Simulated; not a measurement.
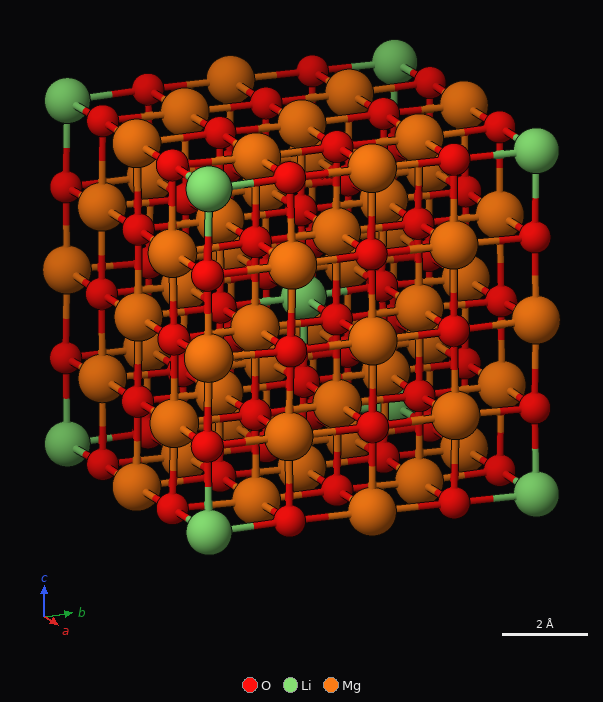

**Figure 1.** The structure as given in the input (ball-and-stick view of the cell of the calculation, seen slightly off an axis).

## Li₂Mg₃₀O₃₂: geometry relaxation (part 1 of 2)

Li₂Mg₃₀O₃₂ (defect cell, 64 atoms in the cell), computed with DFT, PBEsol, PAW, plane waves.

The input
```yaml
crystal:
  lattice:
    - [8.428808, 0.000000, 0.000000]
    - [0.000000, 8.428808, 0.000000]
    - [0.000000, 0.000000, 8.428808]
  atoms:
    - { symbol: O, position: [0.251742, 0.999726, 0.002546] }
    - { symbol: O, position: [0.249467, 0.997195, 0.498848] }
    - { symbol: O, position: [0.258558, 0.495914, 0.000602] }
    - { symbol: O, position: [0.253199, 0.498564, 0.502783] }
    - { symbol: O, position: [0.750641, 0.996610, 0.002204] }
    - { symbol: O, position: [0.754000, 0.000178, 0.495890] }
    - { symbol: O, position: [0.750571, 0.499629, 0.000221] }
    - { symbol: O, position: [0.751633, 0.497535, 0.498686] }
    - { symbol: O, position: [0.001535, 0.246130, 0.002671] }
    - { symbol: O, position: [0.000217, 0.250252, 0.496943] }
    - { symbol: O, position: [0.997789, 0.750326, 0.998744] }
    - { symbol: O, position: [0.997704, 0.749228, 0.500094] }
    - { symbol: O, position: [0.500223, 0.250196, 0.004354] }
    - { symbol: O, position: [0.502890, 0.250203, 0.496599] }
    - { symbol: O, position: [0.502227, 0.749391, 0.004561] }
    - { symbol: O, position: [0.496204, 0.746096, 0.502250] }
    - { symbol: O, position: [0.998787, 0.996108, 0.247693] }
    - { symbol: O, position: [0.000132, 0.996171, 0.745730] }
    - { symbol: O, position: [0.000544, 0.500188, 0.248700] }
    - { symbol: O, position: [0.997680, 0.497332, 0.750976] }
    - { symbol: O, position: [0.499508, 0.999211, 0.249597] }
    - { symbol: O, position: [0.499197, 0.001492, 0.750019] }
    - { symbol: O, position: [0.501628, 0.505702, 0.251841] }
    - { symbol: O, position: [0.502236, 0.497053, 0.752148] }
    - { symbol: O, position: [0.247772, 0.246818, 0.246133] }
    - { symbol: O, position: [0.255514, 0.252632, 0.748250] }
    - { symbol: O, position: [0.251824, 0.747532, 0.248165] }
    - { symbol: O, position: [0.251550, 0.750220, 0.746280] }
    - { symbol: O, position: [0.749229, 0.250002, 0.247710] }
    - { symbol: O, position: [0.750149, 0.250414, 0.751170] }
    - { symbol: O, position: [0.754952, 0.748694, 0.248617] }
    - { symbol: O, position: [0.749909, 0.747661, 0.749057] }
    - { symbol: Li, position: [0.001211, 0.000297, 0.997166] }
    - { symbol: Li, position: [0.503321, 0.504265, 0.498437] }
    - { symbol: Mg, position: [0.998365, 0.000375, 0.504093] }
    - { symbol: Mg, position: [0.999252, 0.499444, 0.001395] }
    - { symbol: Mg, position: [0.999982, 0.500971, 0.499437] }
    - { symbol: Mg, position: [0.496967, 0.997323, 0.000319] }
    - { symbol: Mg, position: [0.504729, 0.999530, 0.497028] }
    - { symbol: Mg, position: [0.499616, 0.500349, 0.000950] }
    - { symbol: Mg, position: [0.248188, 0.252271, 0.998556] }
    - { symbol: Mg, position: [0.248072, 0.252300, 0.492895] }
    - { symbol: Mg, position: [0.250944, 0.753255, 0.998341] }
    - { symbol: Mg, position: [0.249210, 0.750478, 0.503248] }
    - { symbol: Mg, position: [0.752063, 0.252499, 0.997485] }
    - { symbol: Mg, position: [0.746467, 0.251046, 0.499023] }
    - { symbol: Mg, position: [0.748819, 0.751378, 0.996601] }
    - { symbol: Mg, position: [0.748450, 0.751686, 0.501243] }
    - { symbol: Mg, position: [0.249359, 0.999917, 0.251903] }
    - { symbol: Mg, position: [0.247867, 0.999207, 0.751305] }
    - { symbol: Mg, position: [0.252362, 0.501923, 0.247343] }
    - { symbol: Mg, position: [0.251823, 0.497139, 0.752620] }
    - { symbol: Mg, position: [0.752068, 0.002189, 0.250661] }
    - { symbol: Mg, position: [0.751997, 0.996448, 0.746482] }
    - { symbol: Mg, position: [0.747470, 0.501342, 0.250980] }
    - { symbol: Mg, position: [0.746180, 0.499046, 0.750844] }
    - { symbol: Mg, position: [0.994720, 0.246211, 0.247537] }
    - { symbol: Mg, position: [0.005521, 0.253017, 0.748957] }
    - { symbol: Mg, position: [0.999616, 0.754309, 0.253505] }
    - { symbol: Mg, position: [0.001032, 0.747805, 0.751220] }
    - { symbol: Mg, position: [0.504775, 0.244952, 0.248362] }
    - { symbol: Mg, position: [0.497636, 0.251225, 0.749520] }
    - { symbol: Mg, position: [0.505629, 0.754749, 0.252415] }
    - { symbol: Mg, position: [0.499511, 0.750561, 0.751389] }
  symmetry: { detect: false }
kpoints:
  mp_grid: { grid: [1, 1, 1], shift: [0.25, 0.25, 0.25] }
hamiltonian:
  xc: pbesol
scf:
  occupations: { method: fermi_dirac, width: 0.01 }
relax:
  f_tol: 0.03
  max_steps: 80
  escape_saddle: false
  adjacent_minimum: "off"
output:
  forces: true
  eigenvalues: true
  populations: true
```

Launched with:
```bash
dft run in.yaml --threads 8 --pin off --max-ram 13300MiB --runs-dir r --events-out ev --progress --plain
```

Log
```
Pseudopotentials: kind: paw
Functional definition: PBEsol
  exchange = pbesol_x
  correlation = pbesol_c
Crystal: 64 atoms, lattice volume = 598.823 Å³
Basis set: ecut = 420 eV, 11753 PW (Γ), exchange–correlation on 120×120×120 points (8 copies of the dense FFT grid, shifted against one another)
Bands: 313, of which v1, the nominal top of the filled ones, is band 249 counted from 1 (248 counted from 0)
Symmetry: 1 space group operations
k-points: 1
Non-local potential: O, projectors of the file, l = 0: 2, l = 1: 2, l = 2: 1
Non-local potential: Li, projectors of the file, l = 0: 3, l = 1: 2, l = 2: 1
Non-local potential: Mg, projectors of the file, l = 0: 3, l = 1: 2, l = 2: 1
PAW form: soft (Blöchl's): semilocal exchange-correlation on the pseudo side does not see the compensation charge
PAW frozen core: O, regenerated for the run's functional, and the local potential with it (the file was generated under x = pbe(κ = 0.804, μ = 0.2195149727645171), c = pbe(β = 0.06672455060314922))
PAW frozen core: Mg, regenerated for the run's functional, and the local potential with it (the file was generated under x = pbe(κ = 0.804, μ = 0.2195149727645171), c = pbe(β = 0.06672455060314922))
PAW one-centre angular grid: O, 110 points (default); XC on 64 Gauss nodes
PAW one-centre angular grid: Li, 110 points (default); XC on 64 Gauss nodes
PAW one-centre angular grid: Mg, 110 points (default); XC on 64 Gauss nodes
Initial density: superposition of atomic densities (neutral atoms: chi_scale 0, normalization atom), corrected by the library's trained network
Initial wavefunctions: pseudopotential atomic-orbital guess
Functional: x = pbesol(κ = 0.804, μ = 0.12345679012345678), c = pbesol(β = 0.046)
SCF iter   1: F=—  HF=-75802.538584 eV  |F-HF|=—  |Δ(HF+E_count)|=         —  Δρ=1.94e-2  dr2=2.20e0  ethr=1.77e-3  ⟨swp⟩=6.0  Hψ=1340  notcnv=0  defer=18
preconditioner: auto → Resta (q_TF=auto, 2.646 Å⁻¹)  ε∞=3.4  [insulator: Δε(μ)=0.024 eV  Ē_g=15.529 eV  σ=0.010 eV  W_gap=0.54  n_scr=178 (ndim 8)  ℏωp=24.2 eV  f_vac=0.000  D(μ)=71.35/eV (n_scr^D=1020)  ε∞_Penn≈3.4]
SCF iter   2: F=—  HF=-75802.077783 eV  |F-HF|=—  |Δ(HF+E_count)|=   4.61e-1  Δρ=6.61e-3  dr2=3.16e-1  ethr=4.42e-4  ⟨swp⟩=2.0  Hψ=381  notcnv=0  defer=59
preconditioner: auto → Kerker (q_TF=auto, 2.646 Å⁻¹)  [metal: Δε(μ)=0.002 eV  Ē_g=15.605 eV  σ=0.010 eV  W_gap=0.06  n_scr=178 (ndim 8)  ℏωp=24.2 eV  f_vac=0.000  D(μ)=99.66/eV (n_scr^D=1742)]
SCF iter   3: F=—  HF=-75802.015765 eV  |F-HF|=—  |Δ(HF+E_count)|=   6.20e-2  Δρ=2.90e-3  dr2=3.58e-2  ethr=6.34e-5  ⟨swp⟩=2.0  Hψ=365  notcnv=0  defer=59
SCF iter   4: F=—  HF=-75802.011287 eV  |F-HF|=—  |Δ(HF+E_count)|=   4.48e-3  Δρ=1.28e-3  dr2=1.07e-2  ethr=7.20e-6  ⟨swp⟩=2.0  Hψ=258  notcnv=0  defer=59
SCF iter   5: F=—  HF=-75802.002331 eV  |F-HF|=—  |Δ(HF+E_count)|=   8.96e-3  Δρ=4.35e-4  dr2=1.96e-3  ethr=2.16e-6  ⟨swp⟩=2.0  Hψ=317  notcnv=0  defer=59
SCF iter   6: F=—  HF=-75802.002027 eV  |F-HF|=—  |Δ(HF+E_count)|=   3.04e-4  Δρ=1.70e-4  dr2=6.81e-4  ethr=3.94e-7  ⟨swp⟩=1.0  Hψ=254  notcnv=0  defer=59
SCF iter   7: F=—  HF=-75802.001874 eV  |F-HF|=—  |Δ(HF+E_count)|=   1.53e-4  Δρ=9.27e-5  dr2=1.32e-4  ethr=1.37e-7  ⟨swp⟩=2.0  Hψ=338  notcnv=0  defer=59
SCF iter   8: F=—  HF=-75802.001849 eV  |F-HF|=—  |Δ(HF+E_count)|=   2.54e-5  Δρ=5.63e-5  dr2=2.57e-5  ethr=2.66e-8  ⟨swp⟩=2.0  Hψ=360  notcnv=0  defer=59
SCF iter   9: F=-75802.001835 eV  HF=-75802.001845 eV  |F-HF|=1.02e-5  |Δ(HF+E_count)|=   3.68e-6  Δρ=5.66e-5  dr2=1.32e-5  ethr=4.52e-9  ⟨swp⟩=11.0  Hψ=1578  notcnv=0
SCF 1 converged in 9 iterations: F = -75802.001835 eV  dr2 = 1.32e-5
  greatest PAW one-centre occupation: 1.000 electrons in one spin orbital (limit 2), on the Mg atom at site 39 (counted from 0), in its partial waves of l = 0
relax step   1: F+E_penalty+E_count = -75802.00183493 eV  Δ(F+E_penalty+E_count) = +0.000e0 eV  max|allowed force component| = 1.106e0 eV/Å  Δτ_max = 0.0000 Å  (9 SCF iters, dr2 threshold 2.25e-5 eV, accepted)
Initial density: handed on by an earlier stage of this run
Initial wavefunctions: those handed on with the density
iter 1 solved again at ethr=4.15e-5 eV; its pass at ethr=3.10e-3 eV (dr2=2.07e-1 eV) is discarded
SCF iter   1: F=—  HF=-75802.652679 eV  |F-HF|=—  |Δ(HF+E_count)|=         —  Δρ=6.41e-3  dr2=2.07e-1  ethr=4.15e-5  ⟨swp⟩=2.0  Hψ=929  notcnv=0  defer=59
preconditioner: auto → Kerker (q_TF=auto, 2.646 Å⁻¹)  [metal: Δε(μ)=0.008 eV  Ē_g=15.685 eV  σ=0.010 eV  W_gap=0.19  n_scr=178 (ndim 8)  ℏωp=24.2 eV  f_vac=0.000  D(μ)=96.50/eV (n_scr^D=1574)]
SCF iter   2: F=—  HF=-75802.627660 eV  |F-HF|=—  |Δ(HF+E_count)|=   2.50e-2  Δρ=3.24e-3  dr2=7.16e-2  ethr=4.15e-5  ⟨swp⟩=3.0  Hψ=259  notcnv=0  defer=59
SCF iter   3: F=—  HF=-75802.608631 eV  |F-HF|=—  |Δ(HF+E_count)|=   1.90e-2  Δρ=1.54e-3  dr2=8.74e-3  ethr=1.44e-5  ⟨swp⟩=3.0  Hψ=318  notcnv=0  defer=59
SCF iter   4: F=—  HF=-75802.607152 eV  |F-HF|=—  |Δ(HF+E_count)|=   1.48e-3  Δρ=5.87e-4  dr2=2.44e-3  ethr=1.75e-6  ⟨swp⟩=1.0  Hψ=313  notcnv=0  defer=59
SCF iter   5: F=—  HF=-75802.606563 eV  |F-HF|=—  |Δ(HF+E_count)|=   5.89e-4  Δρ=2.23e-4  dr2=6.80e-4  ethr=4.90e-7  ⟨swp⟩=2.0  Hψ=302  notcnv=0  defer=59
SCF iter   6: F=—  HF=-75802.606453 eV  |F-HF|=—  |Δ(HF+E_count)|=   1.10e-4  Δρ=1.03e-4  dr2=1.14e-4  ethr=1.37e-7  ⟨swp⟩=2.0  Hψ=311  notcnv=0  defer=59
SCF iter   7: F=-75802.606413 eV  HF=-75802.606434 eV  |F-HF|=2.05e-5  |Δ(HF+E_count)|=   1.98e-5  Δρ=6.42e-5  dr2=2.73e-5  ethr=1.53e-8  ⟨swp⟩=9.0  Hψ=1461  notcnv=0
SCF 2 converged in 7 iterations: F = -75802.606413 eV  dr2 = 2.73e-5
relax step   2: F+E_penalty+E_count = -75802.60641318 eV  Δ(F+E_penalty+E_count) = -6.046e-1 eV  max|allowed force component| = 5.544e-1 eV/Å  Δτ_max = 0.0555 Å  (7 SCF iters, dr2 threshold 7.64e-5 eV, accepted)
SCF iter   1: F=—  HF=-75802.944353 eV  |F-HF|=—  |Δ(HF+E_count)|=         —  Δρ=6.94e-3  dr2=2.87e-1  ethr=4.42e-4  ⟨swp⟩=4.0  Hψ=604  notcnv=0  defer=55
preconditioner: auto → Kerker (q_TF=auto, 2.646 Å⁻¹)  [metal: Δε(μ)=0.004 eV  Ē_g=15.696 eV  σ=0.010 eV  W_gap=0.11  n_scr=178 (ndim 8)  ℏωp=24.2 eV  f_vac=0.000  D(μ)=98.83/eV (n_scr^D=1646)]
SCF iter   2: F=—  HF=-75802.907943 eV  |F-HF|=—  |Δ(HF+E_count)|=   3.64e-2  Δρ=3.75e-3  dr2=1.08e-1  ethr=5.75e-5  ⟨swp⟩=2.0  Hψ=368  notcnv=0  defer=55
SCF iter   3: F=—  HF=-75802.883830 eV  |F-HF|=—  |Δ(HF+E_count)|=   2.41e-2  Δρ=1.55e-3  dr2=1.32e-2  ethr=2.17e-5  ⟨swp⟩=2.0  Hψ=470  notcnv=0  defer=55
SCF iter   4: F=—  HF=-75802.873909 eV  |F-HF|=—  |Δ(HF+E_count)|=   9.92e-3  Δρ=8.76e-4  dr2=4.34e-3  ethr=2.65e-6  ⟨swp⟩=2.0  Hψ=266  notcnv=0  defer=55
SCF iter   5: F=—  HF=-75802.873069 eV  |F-HF|=—  |Δ(HF+E_count)|=   8.39e-4  Δρ=2.42e-4  dr2=1.01e-3  ethr=8.72e-7  ⟨swp⟩=1.0  Hψ=258  notcnv=0  defer=55
SCF iter   6: F=—  HF=-75802.872931 eV  |F-HF|=—  |Δ(HF+E_count)|=   1.38e-4  Δρ=9.63e-5  dr2=1.62e-4  ethr=2.02e-7  ⟨swp⟩=2.0  Hψ=342  notcnv=0  defer=55
SCF iter   7: F=—  HF=-75802.872900 eV  |F-HF|=—  |Δ(HF+E_count)|=   3.05e-5  Δρ=4.26e-5  dr2=4.30e-5  ethr=3.25e-8  ⟨swp⟩=2.0  Hψ=352  notcnv=0  defer=55
SCF iter   8: F=-75802.872887 eV  HF=-75802.872892 eV  |F-HF|=5.52e-6  |Δ(HF+E_count)|=   8.12e-6  Δρ=1.68e-5  dr2=6.71e-6  ethr=3.86e-9  ⟨swp⟩=10.0  Hψ=1237  notcnv=0
SCF 3 converged in 8 iterations: F = -75802.872887 eV  dr2 = 6.71e-6
  greatest PAW one-centre occupation: 1.000 electrons in one spin orbital (limit 2), on the Mg atom at site 34 (counted from 0), in its partial waves of l = 0
relax step   3: F+E_penalty+E_count = -75802.87288657 eV  Δ(F+E_penalty+E_count) = -2.665e-1 eV  max|allowed force component| = 6.204e-2 eV/Å  Δτ_max = 0.0674 Å  (8 SCF iters, dr2 threshold 1.92e-5 eV, accepted)
SCF iter   1: F=—  HF=-75802.882069 eV  |F-HF|=—  |Δ(HF+E_count)|=         —  Δρ=5.46e-4  dr2=1.84e-3  ethr=3.17e-6  ⟨swp⟩=2.0  Hψ=485  notcnv=0  defer=59
preconditioner: auto → Kerker (q_TF=auto, 2.646 Å⁻¹)  [metal: Δε(μ)=0.000 eV  Ē_g=15.695 eV  σ=0.010 eV  W_gap=0.01  n_scr=178 (ndim 8)  ℏωp=24.2 eV  f_vac=0.000  D(μ)=99.99/eV (n_scr^D=1742)]
SCF iter   2: F=—  HF=-75802.881873 eV  |F-HF|=—  |Δ(HF+E_count)|=   1.96e-4  Δρ=2.80e-4  dr2=6.45e-4  ethr=3.70e-7  ⟨swp⟩=1.0  Hψ=360  notcnv=0  defer=59
SCF iter   3: F=—  HF=-75802.881730 eV  |F-HF|=—  |Δ(HF+E_count)|=   1.43e-4  Δρ=9.06e-5  dr2=7.74e-5  ethr=1.29e-7  ⟨swp⟩=2.0  Hψ=290  notcnv=0  defer=59
SCF iter   4: F=—  HF=-75802.874131 eV  |F-HF|=—  |Δ(HF+E_count)|=   7.60e-3  Δρ=8.10e-5  dr2=2.82e-5  ethr=1.55e-8  ⟨swp⟩=2.0  Hψ=504  notcnv=0  defer=59
SCF iter   5: F=—  HF=-75802.874127 eV  |F-HF|=—  |Δ(HF+E_count)|=   4.47e-6  Δρ=2.17e-5  dr2=7.08e-6  ethr=5.67e-9  ⟨swp⟩=1.0  Hψ=254  notcnv=0  defer=59
SCF iter   6: F=—  HF=-75802.874126 eV  |F-HF|=—  |Δ(HF+E_count)|=   1.10e-6  Δρ=7.73e-6  dr2=1.09e-6  ethr=1.42e-9  ⟨swp⟩=2.0  Hψ=340  notcnv=0  defer=59
SCF iter   7: F=—  HF=-75802.874126 eV  |F-HF|=—  |Δ(HF+E_count)|=   1.35e-7  Δρ=3.77e-6  dr2=2.70e-7  ethr=2.19e-10  ⟨swp⟩=2.0  Hψ=479  notcnv=0  defer=59
SCF iter   8: F=-75802.874126 eV  HF=-75802.874126 eV  |F-HF|=5.17e-8  |Δ(HF+E_count)|=   6.93e-8  Δρ=1.66e-6  dr2=6.61e-8  ethr=2.01e-11  ⟨swp⟩=8.0  Hψ=1180  notcnv=0
SCF 4 converged in 8 iterations: F = -75802.874126 eV  dr2 = 6.61e-8
  greatest PAW one-centre occupation: 1.000 electrons in one spin orbital (limit 2), on the Mg atom at site 38 (counted from 0), in its partial waves of l = 0
relax step   4: F+E_penalty+E_count = -75802.87412564 eV  Δ(F+E_penalty+E_count) = -1.239e-3 eV  max|allowed force component| = 7.135e-3 eV/Å  Δτ_max = 0.0070 Å  (8 SCF iters, accepted)
```

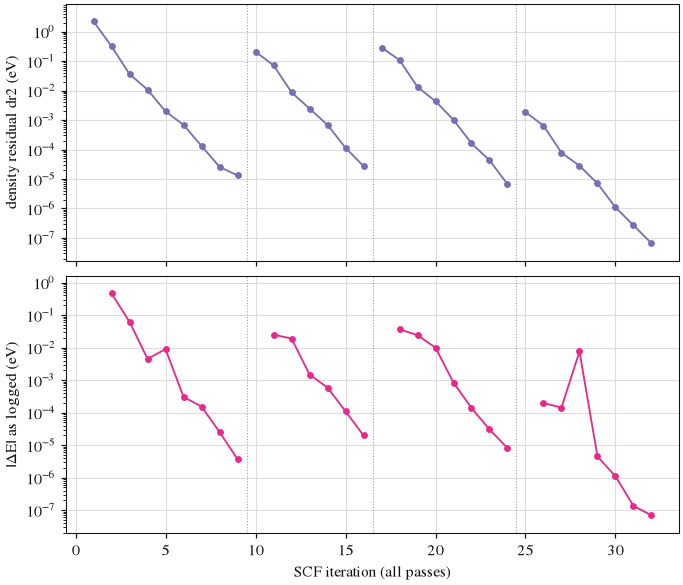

**Figure 2.** Convergence of the self-consistent field: density residual dr2 and size of the energy change against the SCF iteration. The dotted lines part the SCF passes of the relaxation: geometry steps, rejected trials and re-solves on a re-selected basis. The passes take 9, 7, 8 and 8 iterations.

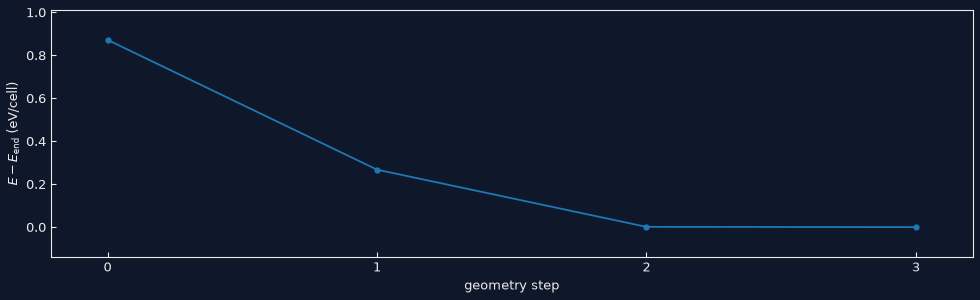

**Figure 3.** Progress of the relaxation, step by step (the first geometry is step 0 here and step 1 in the log).

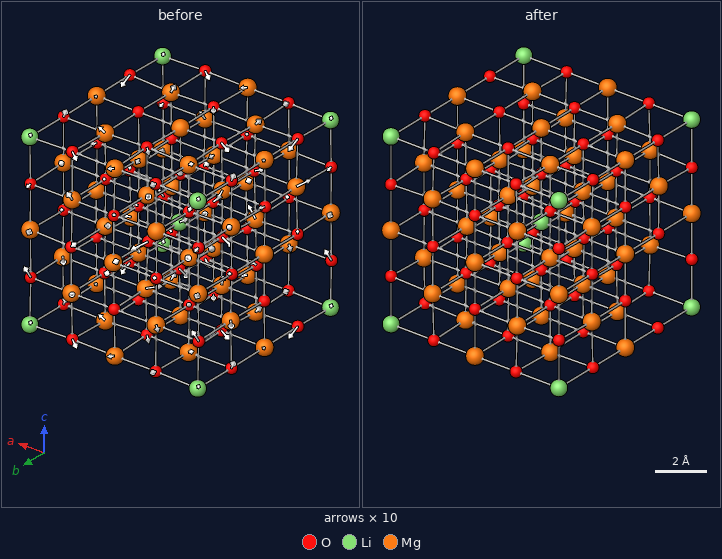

**Figure 4.** Before (left) and after (right) the relaxation, at one scale (ball-and-stick view of the cell of the calculation, seen at an oblique angle). The white arrows give the displacements, magnified 10 times. After 3 geometry steps the energy has fallen by 0.872 eV per cell of the calculation. Largest force component: 1.1 eV/Å at the start, 0.0071 eV/Å at the end. O16 moves most: 0.087 Å. Largest moves by element: O 0.087 Å, Mg 0.078 Å, Li 0.045 Å. The cell doesn't change. Distances before and after: O16–Li34 2.039 → 2.151 Å, O23–Mg61 2.198 → 2.087 Å, O17–Mg35 2.161 → 2.061 Å, O9–Li33 2.073 → 2.152 Å. Among the angles that change: O14–Mg61–O23 88.0° → 93.7°, O3–Mg41–O9 93.9° → 88.8°, Mg39–O16–Mg48 86.8° → 91.8°. (Atoms are counted from 1 in the order of the input.)

Timing: the PBEsol relaxation behind this (64 atoms in its input) took 14 s of wall time on 8 threads of Intel Xeon Platinum 8488C. The host was shared with other jobs. The program was a development build.
